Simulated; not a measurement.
# The perfect Sn wire along [100], 9 atoms a period, H-terminated

Aim: is the Sn wire along [100], 9 atoms a period, H-terminated a metal or a semiconductor?

Program: an electronic-structure code. Level of theory: DFT PBE, plane waves, PAW; relaxation of a wire's period; PAW set soft_1, in the first sound run; inputs show where later runs differ. Results are calculated unless marked as measured.

### 1. Set-up

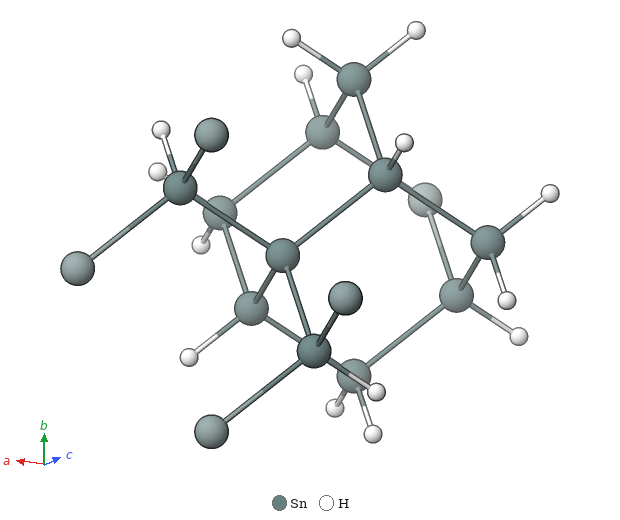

The cell as given, at a slant to the c axis (tin teal, hydrogen white). Some periodic images of atoms are drawn too.

The cell holds 21 atoms: 9 Sn and 12 H. Its edges and angles: a = 15.471 Å, b = 15.471 Å, c = 6.650 Å, α = 90.0°, β = 90.0°, γ = 90.0°. Vacuum lies along a and b. The structure's axis is c.

### 2. The relaxed wire

Band widths follow the bond lengths, so the wire is relaxed first. The atoms and the third cell vector are free; the box across stays fixed as vacuum. A Fermi-Dirac smearing is set since the result may be a metal. The pressure printed is a third of the stress's trace over the whole box, vacuum included; only the stress along the axis is relaxed.

Input file input.yaml:

```yaml
crystal:
  lattice:
    - [15.471, 0.0, 0.0]
    - [0.0, 15.471, 0.0]
    - [0.0, 0.0, 6.65]
  atoms:
    - { symbol: Sn, position: [0.392532026, 0.392532026, 0.0] }
    - { symbol: Sn, position: [0.60745026, 0.60745026, 0.0] }
    - { symbol: H, position: [0.327225131, 0.327225131, 0.151934281] }
    - { symbol: H, position: [0.672757155, 0.672757155, 0.151934281] }
    - { symbol: Sn, position: [0.499991143, 0.499991143, 0.25] }
    - { symbol: H, position: [0.327225131, 0.672757155, 0.348065719] }
    - { symbol: H, position: [0.672757155, 0.327225131, 0.348065719] }
    - { symbol: Sn, position: [0.392532026, 0.60745026, 0.5] }
    - { symbol: Sn, position: [0.60745026, 0.392532026, 0.5] }
    - { symbol: H, position: [0.219766014, 0.434684248, 0.598065719] }
    - { symbol: H, position: [0.434684248, 0.219766014, 0.598065719] }
    - { symbol: H, position: [0.565298038, 0.780216272, 0.598065719] }
    - { symbol: H, position: [0.780216272, 0.565298038, 0.598065719] }
    - { symbol: Sn, position: [0.285072909, 0.499991143, 0.75] }
    - { symbol: Sn, position: [0.499991143, 0.285072909, 0.75] }
    - { symbol: Sn, position: [0.499991143, 0.714909377, 0.75] }
    - { symbol: Sn, position: [0.714909377, 0.499991143, 0.75] }
    - { symbol: H, position: [0.219766014, 0.565298038, 0.901934281] }
    - { symbol: H, position: [0.434684248, 0.780216272, 0.901934281] }
    - { symbol: H, position: [0.565298038, 0.219766014, 0.901934281] }
    - { symbol: H, position: [0.780216272, 0.434684248, 0.901934281] }
kpoints:
  mp_grid: { grid: [1, 1, 13] }
scf:
  occupations: { method: fermi_dirac, width: 0.05 }
hamiltonian:
  xc: pbe
  pseudopotentials: { kind: paw, paw: { folder: soft_1 } }
relax:
  cell: { fix: [a, b, alpha, beta, gamma] }
  max_steps: 45
  f_tol: 0.03
```

Launch:

```sh
$ dft run input.yaml --threads 4 --pin off --max-ram 16384MiB --backend cpu --events-out ev --progress --plain --runs-dir out
```

Numbers of over 12 decimals in the logs are rounded to 6 here.

The program printed:

```text
Engine: dft, aarch64-unknown-linux-gnu
Pseudopotentials: kind: paw
Pseudopotential: Sn, paw, valence charge 14, recommended cutoff 420 eV (normal), soft_1/Sn.paw
Pseudopotential: H, paw, valence charge 1, recommended cutoff 420 eV (normal), soft_1/H.paw
Functional definition: PBE
  parameter kappa = 0.804
  parameter beta = 0.066725
  exchange = pbe_x(kappa = kappa, mu = beta*pi^2/3)
  correlation = pbe_c(beta = beta)
Crystal: 21 atoms, lattice volume = 1591.690 Å³
Basis set: ecut = 420 eV, 31067 PW (Γ), exchange–correlation on 216×216×90 points (8 copies of the dense FFT grid, shifted against one another)
Bands: 90, of which v1, the nominal top of the filled ones, is band 69 counted from 1 (68 counted from 0)
Symmetry: 8 space group operations
Space group: P-42m (ITA 111), of the structure as read, at distance tolerance 1.2e-4 Å
k-points: 7 of 13
Non-local potential: Sn, projectors of the file, l = 0: 2, l = 1: 2, l = 2: 2, l = 3: 1
Non-local potential: H, projectors of the file, l = 0: 2, l = 1: 1
PAW form: soft (Blöchl's): semilocal exchange-correlation on the pseudo side does not see the compensation charge
PAW one-centre angular grid: Sn, 590 points (default); XC on 64 Gauss nodes
PAW one-centre angular grid: H, 110 points (default); XC on 64 Gauss nodes
Initial density: superposition of atomic densities (neutral atoms: chi_scale 0, normalization atom)
Initial wavefunctions: pseudopotential atomic-orbital guess
Functional: x = pbe(κ = 0.804, μ = 0.219515), c = pbe(β = 0.066725)
SCF iter   1: F=—  HF=-54407.217614 eV  |F-HF|=—  |Δ(HF+E_count)|=         —  Δρ=2.59e-2  dr2=1.09e1  ethr=3.10e-3  ⟨swp⟩=8.0  Hψ=3114  notcnv=0  defer=7
preconditioner: auto → Resta (q_TF=auto, 1.815 Å⁻¹)  ε∞=1.6  [insulator: Δε(μ)=2.448 eV  Ē_g=8.205 eV  σ=0.050 eV  W_gap=1.00  n_scr=150 (ndim 8)  ℏωp=6.4 eV  f_vac=0.628  D(μ)=0.00/eV (n_scr^D=0)  ε∞_Penn≈1.6  vacuum switching on, ρ_ref=4.9e-3 e/Å³]
SCF iter   2: F=—  HF=-54404.401914 eV  |F-HF|=—  |Δ(HF+E_count)|=    2.82e0  Δρ=9.08e-3  dr2=1.79e0  ethr=3.10e-3  ⟨swp⟩=4.0  Hψ=1003  notcnv=0  defer=95
SCF iter   3: F=—  HF=-54404.016937 eV  |F-HF|=—  |Δ(HF+E_count)|=   3.85e-1  Δρ=3.16e-3  dr2=4.10e-1  ethr=1.30e-3  ⟨swp⟩=4.0  Hψ=895  notcnv=0  defer=95
SCF iter   4: F=—  HF=-54403.936849 eV  |F-HF|=—  |Δ(HF+E_count)|=   8.01e-2  Δρ=9.00e-4  dr2=1.62e-2  ethr=2.97e-4  ⟨swp⟩=3.9  Hψ=994  notcnv=0  defer=96
SCF iter   5: F=—  HF=-54403.938773 eV  |F-HF|=—  |Δ(HF+E_count)|=   1.92e-3  Δρ=3.29e-4  dr2=1.53e-3  ethr=1.17e-5  ⟨swp⟩=2.4  Hψ=937  notcnv=0  defer=96
SCF iter   6: F=—  HF=-54403.939606 eV  |F-HF|=—  |Δ(HF+E_count)|=   8.33e-4  Δρ=9.09e-5  dr2=1.34e-4  ethr=1.11e-6  ⟨swp⟩=2.0  Hψ=702  notcnv=0  defer=96
SCF iter   7: F=—  HF=-54403.939739 eV  |F-HF|=—  |Δ(HF+E_count)|=   1.33e-4  Δρ=1.47e-5  dr2=3.61e-6  ethr=9.75e-8  ⟨swp⟩=2.0  Hψ=702  notcnv=0  defer=96
SCF iter   8: F=—  HF=-54403.939869 eV  |F-HF|=—  |Δ(HF+E_count)|=   1.30e-4  Δρ=4.02e-6  dr2=3.06e-7  ethr=2.62e-9  ⟨swp⟩=2.0  Hψ=1057  notcnv=0  defer=96
SCF iter   9: F=-54403.939870 eV  HF=-54403.939870 eV  |F-HF|=6.73e-9  |Δ(HF+E_count)|=   7.15e-7  Δρ=1.07e-6  dr2=2.65e-8  ethr=7.25e-11  ⟨swp⟩=5.4  Hψ=2025  notcnv=0
SCF 1 converged in 9 iterations: F = -54403.939870 eV  dr2 = 2.65e-8
  greatest PAW one-centre occupation: 0.991 electrons in one spin orbital (limit 2), on the Sn atom at site 16 (counted from 0), in its partial waves of l = 2
relax step   1: F+E_penalty+E_count = -54403.93986995 eV  Δ(F+E_penalty+E_count) = +0.000e0 eV  max|allowed force component| = 1.820e-1 eV/Å  Δτ_max = 0.0000 Å  P = -0.409 GPa  Ω = 1591.690 Å³  fix = [a, b, alpha, beta, gamma]  reactions: a -0.413, b -0.413 GPa  (9 SCF iters, dr2 threshold 1.00e-7 eV, accepted)
Crystal: 21 atoms, lattice volume = 1577.340 Å³
Basis set: ecut = 420 eV, 30771 PW (Γ), exchange–correlation on 216×216×90 points (8 copies of the dense FFT grid, shifted against one another)
Initial density: handed on by an earlier stage of this run
Initial wavefunctions: those handed on with the density
iter 1 solved again at ethr=3.91e-4 eV; its pass at ethr=3.10e-3 eV (dr2=5.40e-1 eV) is discarded
SCF iter   1: F=—  HF=-54403.610238 eV  |F-HF|=—  |Δ(HF+E_count)|=         —  Δρ=7.17e-3  dr2=5.40e-1  ethr=3.91e-4  ⟨swp⟩=4.4  Hψ=3279  notcnv=0
preconditioner: auto → Resta (q_TF=auto, 1.818 Å⁻¹)  ε∞=1.6  [insulator: Δε(μ)=2.981 eV  Ē_g=8.214 eV  σ=0.050 eV  W_gap=1.00  n_scr=158 (ndim 8)  ℏωp=6.5 eV  f_vac=0.693  D(μ)=0.00/eV (n_scr^D=0)  ε∞_Penn≈1.6  vacuum switching on, ρ_ref=4.9e-3 e/Å³]
SCF iter   2: F=—  HF=-54403.548210 eV  |F-HF|=—  |Δ(HF+E_count)|=   6.20e-2  Δρ=3.38e-3  dr2=1.09e-1  ethr=3.91e-4  ⟨swp⟩=3.1  Hψ=834  notcnv=0
SCF iter   3: F=—  HF=-54403.546679 eV  |F-HF|=—  |Δ(HF+E_count)|=   1.53e-3  Δρ=7.45e-4  dr2=1.72e-2  ethr=7.91e-5  ⟨swp⟩=2.9  Hψ=952  notcnv=0
SCF iter   4: F=—  HF=-54403.543760 eV  |F-HF|=—  |Δ(HF+E_count)|=   2.92e-3  Δρ=1.43e-4  dr2=6.15e-4  ethr=1.24e-5  ⟨swp⟩=2.3  Hψ=890  notcnv=0  defer=1
SCF iter   5: F=—  HF=-54403.543910 eV  |F-HF|=—  |Δ(HF+E_count)|=   1.50e-4  Δρ=5.22e-5  dr2=5.88e-5  ethr=4.45e-7  ⟨swp⟩=2.0  Hψ=768  notcnv=0  defer=1
SCF iter   6: F=—  HF=-54403.543940 eV  |F-HF|=—  |Δ(HF+E_count)|=   3.01e-5  Δρ=1.43e-5  dr2=7.33e-6  ethr=4.26e-8  ⟨swp⟩=2.3  Hψ=986  notcnv=0  defer=1
SCF iter   7: F=-54403.543941 eV  HF=-54403.543941 eV  |F-HF|=5.55e-7  |Δ(HF+E_count)|=   8.00e-7  Δρ=6.00e-6  dr2=4.37e-7  ethr=1.50e-9  ⟨swp⟩=5.9  Hψ=2106  notcnv=0
SCF 2 converged in 7 iterations: F = -54403.543941 eV  dr2 = 4.37e-7
  greatest PAW one-centre occupation: 0.990 electrons in one spin orbital (limit 2), on the Sn atom at site 4 (counted from 0), in its partial waves of l = 2
relax step   2: F+E_penalty+E_count = -54403.54394148 eV  Δ(F+E_penalty+E_count) = +3.959e-1 eV  max|allowed force component| = 1.235e0 eV/Å  Δτ_max = 0.1928 Å  P = +0.647 GPa  Ω = 1577.340 Å³  energy of the carried Pulay correction = +1.138e-3 eV  fix = [a, b, alpha, beta, gamma]  (7 SCF iters, dr2 threshold 2.07e-6 eV, rejected (line search))
Crystal: 21 atoms, lattice volume = 1586.269 Å³
Basis set: ecut = 420 eV, 30931 PW (Γ), exchange–correlation on 216×216×90 points (8 copies of the dense FFT grid, shifted against one another)
iter 1 solved again at ethr=2.41e-4 eV; its pass at ethr=3.10e-3 eV (dr2=3.33e-1 eV) is discarded
SCF iter   1: F=—  HF=-54404.099902 eV  |F-HF|=—  |Δ(HF+E_count)|=         —  Δρ=5.51e-3  dr2=3.33e-1  ethr=2.41e-4  ⟨swp⟩=4.1  Hψ=3327  notcnv=0
[...]
SCF 3 converged in 10 iterations: F = -54404.040473 eV  dr2 = 1.59e-10
  greatest PAW one-centre occupation: 0.991 electrons in one spin orbital (limit 2), on the Sn atom at site 13 (counted from 0), in its partial waves of l = 2
relax step   3: F+E_penalty+E_count = -54404.04047304 eV  Δ(F+E_penalty+E_count) = -1.006e-1 eV  max|allowed force component| = 7.056e-2 eV/Å  Δτ_max = 0.0531 Å  P = -0.055 GPa  Ω = 1586.269 Å³  energy of the carried Pulay correction = +4.287e-4 eV  fix = [a, b, alpha, beta, gamma]  reactions: a -0.053, b -0.053 GPa  (10 SCF iters, accepted)
[...]
relax step   4: F+E_penalty+E_count = -54404.04298954 eV  Δ(F+E_penalty+E_count) = -2.516e-3 eV  max|allowed force component| = 3.973e-2 eV/Å  Δτ_max = 0.0267 Å  P = -0.006 GPa  Ω = 1581.946 Å³  energy of the carried Pulay correction = +7.716e-4 eV  fix = [a, b, alpha, beta, gamma]  reactions: a -0.010, b -0.010 GPa  (6 SCF iters, dr2 threshold 3.11e-7 eV, accepted)
[...]
relax step   5: F+E_penalty+E_count = -54404.04607163 eV  Δ(F+E_penalty+E_count) = -3.082e-3 eV  max|allowed force component| = 3.556e-3 eV/Å  Δτ_max = 0.0159 Å  P = -0.003 GPa  Ω = 1580.650 Å³  energy of the carried Pulay correction = +8.747e-4 eV  fix = [a, b, alpha, beta, gamma]  reactions: a -0.004, b -0.004 GPa  (6 SCF iters, dr2 threshold 9.87e-8 eV, accepted)
Initial wavefunctions: pseudopotential atomic-orbital guess (no wavefunctions were taken with the density)
iter 1 solved again at ethr=6.07e-7 eV; its pass at ethr=3.10e-3 eV (dr2=8.38e-4 eV) is discarded
SCF iter   1: F=—  HF=-54404.045079 eV  |F-HF|=—  |Δ(HF+E_count)|=         —  Δρ=7.20e-6  dr2=1.52e-7  ethr=6.07e-7  ⟨swp⟩=4.0  Hψ=5045  notcnv=0
eigensolver tolerance schedule: the retry pair's looser diagonalisation over-reported the residual by 5497.97 of it (diagonalisation noise at an unbounded share of the residual, at the tolerance the schedule requests for it); recorded, not acted on — ethr = c·dr2/N_el stays at c = 1.0e-1
preconditioner: auto → Resta (q_TF=auto, 1.817 Å⁻¹)  ε∞=1.7  [insulator: Δε(μ)=2.980 eV  Ē_g=7.966 eV  σ=0.050 eV  W_gap=1.00  n_scr=158 (ndim 8)  ℏωp=6.5 eV  f_vac=0.678  D(μ)=0.00/eV (n_scr^D=0)  ε∞_Penn≈1.7  vacuum switching on, ρ_ref=4.6e-3 e/Å³]
SCF iter   2: F=—  HF=-54404.045201 eV  |F-HF|=—  |Δ(HF+E_count)|=   1.21e-4  Δρ=3.70e-6  dr2=4.45e-8  ethr=1.10e-10  ⟨swp⟩=3.6  Hψ=1318  notcnv=0
SCF iter   3: F=—  HF=-54404.045201 eV  |F-HF|=—  |Δ(HF+E_count)|=   1.18e-7  Δρ=1.88e-6  dr2=8.95e-9  ethr=3.23e-11  ⟨swp⟩=2.9  Hψ=1068  notcnv=0
SCF iter   4: F=—  HF=-54404.045201 eV  |F-HF|=—  |Δ(HF+E_count)|=   4.35e-8  Δρ=2.10e-7  dr2=1.45e-9  ethr=6.49e-12  ⟨swp⟩=3.0  Hψ=1151  notcnv=0
SCF iter   5: F=-54404.045201 eV  HF=-54404.045201 eV  |F-HF|=1.46e-11  |Δ(HF+E_count)|=  3.78e-10  Δρ=6.95e-8  dr2=1.24e-10  ethr=1.00e-12  ⟨swp⟩=3.3  Hψ=2548  notcnv=0
SCF 6 converged in 5 iterations: F = -54404.045201 eV  dr2 = 1.24e-10
  greatest PAW one-centre occupation: 0.990 electrons in one spin orbital (limit 2), on the Sn atom at site 13 (counted from 0), in its partial waves of l = 2
relax step   6: F+E_penalty+E_count = -54404.04520087 eV  Δ(F+E_penalty+E_count) = +8.708e-4 eV  max|allowed force component| = 3.540e-3 eV/Å  Δτ_max = 0.0000 Å  P = -0.004 GPa  Ω = 1580.650 Å³  fix = [a, b, alpha, beta, gamma]  reactions: a -0.004, b -0.004 GPa  stress off target by 1.80e-3 GPa on what of the cell is left free  SCF on the basis re-selected at this cell (its energy is not comparable with the rows above)  (5 SCF iters)
basis re-selected at this cell: Δ(F+E_penalty+E_count) = +8.708e-4 eV, ΔP = -0.000 GPa vs the last step (what re-selecting the basis moved, of the pressure what is left beyond the Pulay correction that the steps carried, after the strain that the cell walked since its last selection, with what the two solves' SCF thresholds leave and, on support functions, any second-order correction that the steps lacked; it is no m [...]
SCF converged after 5 iterations
Free energy (F): -54404.045201 eV
Harris-Foulkes:  -54404.045201 eV  (|F-HF|=1.46e-11)
Internal energy: -54404.045201 eV  (E = F + TS)
E sigma→0 (E₀):  -54404.045201 eV
Fermi energy:    -1.876616 eV
--- Per-component energies (eV) ---
  E_band       = -2405.864889
  E_kinetic    = 1662.172259
  E_local      = -45618.912608  (includes V_loc(G=0)·N_el)
  E_nonlocal   = 1311.116407
  E_hartree    = 22010.376882
  E_xc         = -1226.670794
  E_vxc        = -843.421020  (∫ρ·V_xc dr)
  E_paw        = -39342.049276  (= ΣΔE_a)
  E_vpaw       = -2937.563643  (= ΣTr[D̂ρ^β])
  E_aug_tail   = -0.008046  (compensation charges beyond the density's cutoff)
  E_ewald      = 6799.929975
  E_smearing   = -0.000000  (= −TS)
  E_closure    = 0.000000  (closes the sum)
  Σ components = -54404.045201   (vs F -54404.045201, Δ=0.00e0)
--- Forces (eV/Å), atoms counted from 1 ---
  atom   1  Sn    -0.00353989    -0.00353989     0.00037018
  atom   2  Sn     0.00353989     0.00353989     0.00037018
  atom   3  H      0.00156966     0.00156966     0.00118429
  atom   4  H     -0.00156966    -0.00156966     0.00118429
  atom   5  Sn     0.00000000     0.00000000     0.00000000
  atom   6  H      0.00156966    -0.00156966    -0.00118429
  atom   7  H     -0.00156966     0.00156966    -0.00118429
  atom   8  Sn    -0.00353989     0.00353989    -0.00037018
  atom   9  Sn     0.00353989    -0.00353989    -0.00037018
  atom  10  H      0.00318919    -0.00016244    -0.00023543
  atom  11  H     -0.00016244     0.00318919    -0.00023543
  atom  12  H      0.00016244    -0.00318919    -0.00023543
  atom  13  H     -0.00318919     0.00016244    -0.00023543
  atom  14  Sn    -0.00104072     0.00000000     0.00000000
  atom  15  Sn    -0.00000000    -0.00104072     0.00000000
  atom  16  Sn    -0.00000000     0.00104072     0.00000000
  atom  17  Sn     0.00104072     0.00000000     0.00000000
  atom  18  H      0.00318919     0.00016244     0.00023543
  atom  19  H     -0.00016244    -0.00318919     0.00023543
  atom  20  H      0.00016244     0.00318919     0.00023543
  atom  21  H     -0.00318919    -0.00016244     0.00023543
  max |Σ_I F_I| component: 1.08e-19 eV/Å
--- Stress (GPa, compression-positive) ---
       -0.004452       0.000000       0.000000
        0.000000      -0.004452      -0.000000
        0.000000      -0.000000      -0.001798
  P = ⅓ Tr σ = -0.0036 GPa (-0.036 kbar)
--- Relaxed structure (5 steps of the walk, 4 accepted, 1 SCFs on fresh bases) ---
  F+E_penalty+E_count = -54404.04520087 eV   max|allowed force component| = 3.540e-3 eV/Å   (the final SCF, on the basis selected at the relaxed cell)
  cell:  # Å, volume = 1580.6496 Å³
    - [15.471, 0.0, 0.0]
    - [0.0, 15.471, 0]
    - [0.0, 0, 6.603875]
  atoms:
    - { symbol: Sn, position: [0.394866, 0.394866, -0.00282301] }
    - { symbol: Sn, position: [0.605116, 0.605116, -0.00282301] }
    - { symbol: H, position: [0.330204, 0.330204, 0.150128] }
    - { symbol: H, position: [0.669778, 0.669778, 0.150128] }
    - { symbol: Sn, position: [0.499991, 0.499991, 0.25] }
    - { symbol: H, position: [0.330204, 0.669778, 0.349872] }
    - { symbol: H, position: [0.669778, 0.330204, 0.349872] }
    - { symbol: Sn, position: [0.394866, 0.605116, 0.502823] }
    - { symbol: Sn, position: [0.605116, 0.394866, 0.502823] }
    - { symbol: H, position: [0.222305, 0.436334, 0.601230] }
    - { symbol: H, position: [0.436334, 0.222305, 0.601230] }
    - { symbol: H, position: [0.563649, 0.777677, 0.601230] }
    - { symbol: H, position: [0.777677, 0.563649, 0.601230] }
    - { symbol: Sn, position: [0.288968, 0.499991, 0.75] }
    - { symbol: Sn, position: [0.499991, 0.288968, 0.75] }
    - { symbol: Sn, position: [0.499991, 0.711015, 0.75] }
    - { symbol: Sn, position: [0.711015, 0.499991, 0.75] }
    - { symbol: H, position: [0.222305, 0.563649, 0.898770] }
    - { symbol: H, position: [0.436334, 0.777677, 0.898770] }
    - { symbol: H, position: [0.563649, 0.222305, 0.898770] }
    - { symbol: H, position: [0.777677, 0.436334, 0.898770] }
```

Wall time 2.5 min (4 threads of Arm Neoverse V1, shared host); peak memory 2.9 GiB; 9.7 min of CPU time.

Step by step:

```tsv
step	energy less that of the first step (eV)	largest force component (eV/Å)	pressure (GPa)	volume (Å³)
1	0.0000	0.1820	-0.41	1591.69
2	0.3959	1.2355	0.65	1577.34
3	-0.1006	0.0706	-0.06	1586.27
4	-0.1031	0.0397	-0.01	1581.95
5	-0.1062	0.0036	0.00	1580.65
6*	-0.1053	0.0035	0.00	1580.65
```

Relaxation steps marked * repeat the geometry before them on a plane-wave basis chosen anew for their cell, so energy and pressure can jump there. Relaxation step 2 was tried and not accepted.

The run keeps the 8 symmetry operations that it works with, so distortions that break them were not tested.

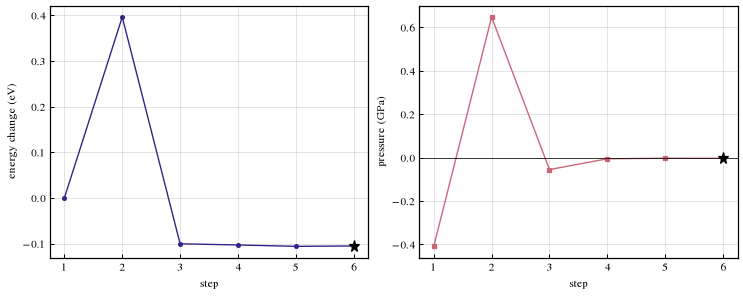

Energy and pressure along the relaxation. Stars mark steps on a basis chosen anew.

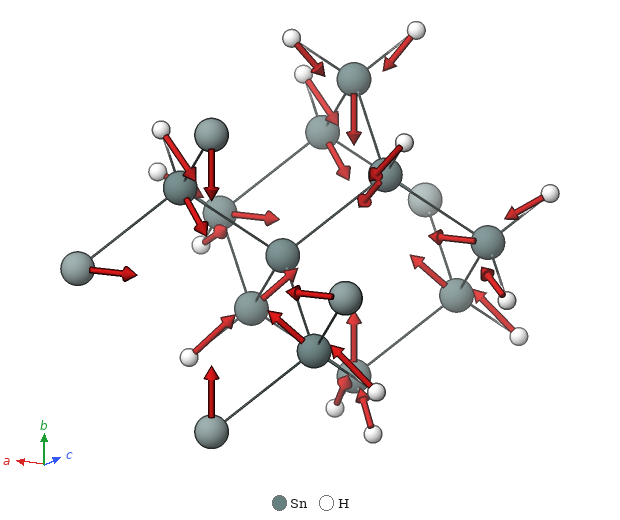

Displacements in the relaxation, exaggerated, measured against the changing cell; the longest in the cell stands for 0.07 Å. Some periodic images of atoms are drawn too.

```tsv
cell as run	before	after	change
c (Å)	6.650	6.604	-0.7 %
```

The atoms that moved most (Å, along periodic axes as changes of fractional coordinates times the final cell, across vacuum about the mean position):

```tsv
atom	dx	dy	dz	length
H4	-0.046	-0.046	-0.012	0.066
H6	0.046	-0.046	0.012	0.066
H7	-0.046	0.046	0.012	0.066
H3	0.046	0.046	-0.012	0.066
Sn16	0.000	-0.060	0.000	0.060
Sn17	-0.060	0.000	0.000	0.060
Sn15	0.000	0.060	0.000	0.060
Sn14	0.060	0.000	0.000	0.060
```

This step gave:

```
cell length along the wire : 6.604 Å
```

The cell's length comes to 6.604 Å with spin left out.

(Continued in part 2 of 2.)

[Logs are printed without paths, hosts, clocks, repeated set-up lines and the standing remarks that a program may print on its own settings, such as how far it seeks lower states.]

[Hosts, paths, dates, database ids (printed as entryN), source tags and the programs' standing remarks are cut or masked in the printed files.]
